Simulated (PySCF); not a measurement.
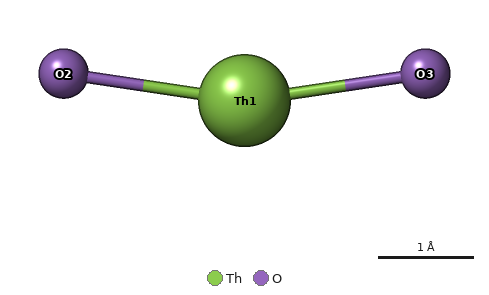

This is the input geometry for a relaxation of ThO2. The picture is a ball-and-stick view, seen at a tilt.

The start is a saddle point found before, displaced along its imaginary mode.

Computed with RKS BP86, Th Stuttgart RSC 1997 with ECP60, O def2-SVP; non-relativistic Hamiltonian with scalar-relativistic core potentials; density fitting in PySCF.

Input
```
mol = gto.M(atom='''
Th     0.00374     0.03426     0.00000
O     -0.02709    -0.24853     1.90550
O     -0.02709    -0.24853    -1.90550''',
    basis={'Th': 'Stuttgart RSC 1997', 'O': 'def2-SVP'},
    ecp={'Th': 'Stuttgart RSC 1997'},
    charge=0, spin=0)
mf = dft.RKS(mol, xc='B88,P86')
mf.grids.atom_grid = (50, 194)  # f atoms: at least (60, 302), unpruned
mf = mf.density_fit()  # Th AutoAux, O def2-universal-JKFIT
mf.conv_tol = 1e-08; mf.max_cycle = 55
mf.kernel(dm0)
# quasi-Newton relaxation in Cartesian coordinates to a largest gradient under 0.00045 Eh/bohr, steps kept in the point group
```

Launched with:
```bash
OMP_NUM_THREADS=2 python run.py
```

Q: Predict the outcome.

A: After 9 geometry steps the energy has fallen by 0.328 eV. Largest force component: 0.7 eV/Å at the start, 0.0022 eV/Å at the end. The atom that moves furthest after the best rigid fit is Th1 (0.47 Å). By element the largest moves are Th 0.47 Å, O 0.36 Å. Among the contacts that change: Th1–O2 1.927 → 1.907 Å. Among the angles between lasting bonds that change: O2–Th1–O3 163.0° → 117.2°.

Step by step:

```json
{"step": "0", "E − E(0), eV": "0.0000", "largest force component, eV/Å": "0.7004"}
{"step": "1", "E − E(0), eV": "-0.0326", "largest force component, eV/Å": "0.3889"}
{"step": "2", "E − E(0), eV": "-0.1097", "largest force component, eV/Å": "0.7351"}
{"step": "3", "E − E(0), eV": "-0.2028", "largest force component, eV/Å": "0.5714"}
{"step": "4", "E − E(0), eV": "-0.2785", "largest force component, eV/Å": "0.5789"}
{"step": "5", "E − E(0), eV": "-0.2893", "largest force component, eV/Å": "1.0737"}
{"step": "6", "E − E(0), eV": "-0.3172", "largest force component, eV/Å": "0.3863"}
{"step": "7", "E − E(0), eV": "-0.3264", "largest force component, eV/Å": "0.0536"}
{"step": "8", "E − E(0), eV": "-0.3283", "largest force component, eV/Å": "0.0087"}
{"step": "9", "E − E(0), eV": "-0.3283", "largest force component, eV/Å": "0.0022"}
```

Final geometry:

```xyz
3

Th    0.0550    0.5047    0.0000
O    -0.0527   -0.4838    1.6277
O    -0.0527   -0.4838   -1.6277
```

The end point in the same view:

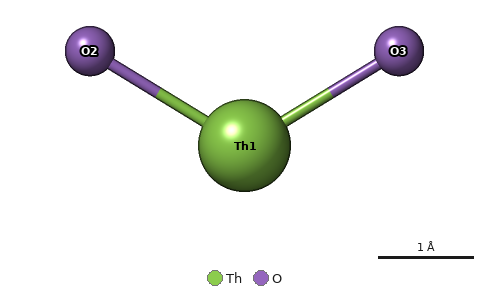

Run time: the PySCF run behind this (3 atoms in its input) took 48 s of wall time on 2 threads of AMD EPYC 9R14 (Zen 4). The host was shared with other jobs, which can slow a run.
